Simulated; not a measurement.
# Match the bands to the compounds

ZnO and ZnS in single layers of one structure, both computed with PBE. They differ in one element alone, O and S, which stand in one column of the periodic table. Each panel has its zero at its own valence-band top.

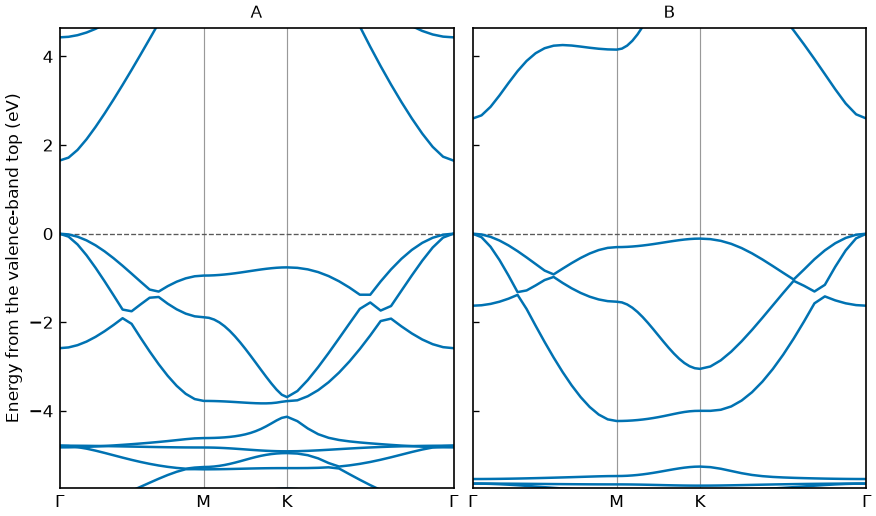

**Which panel shows which compound? The gap rises down the column in these runs.**

A is ZnO and B is ZnS.

| compound | a (Å) | gap on the path (eV) | kind | valence top | conduction bottom |
| --- | --- | --- | --- | --- | --- |
| ZnO | 3.27 | 1.65 | direct | Γ | Γ |
| ZnS | 3.87 | 2.60 | direct | Γ | Γ |

Both gaps are direct on this path.

Run times and hardware (SCF, bands and DOS, PBE-D3(BJ), 2 atoms, cutoff 420 eV), all on 2 threads of Intel Xeon Platinum 8559C (Emerald Rapids), shared host:

| formula | k-mesh | wall time |
| --- | --- | --- |
| ZnO | 18×18×1 | 4.6 s |
| ZnS | 12×12×1 | 3.6 s |
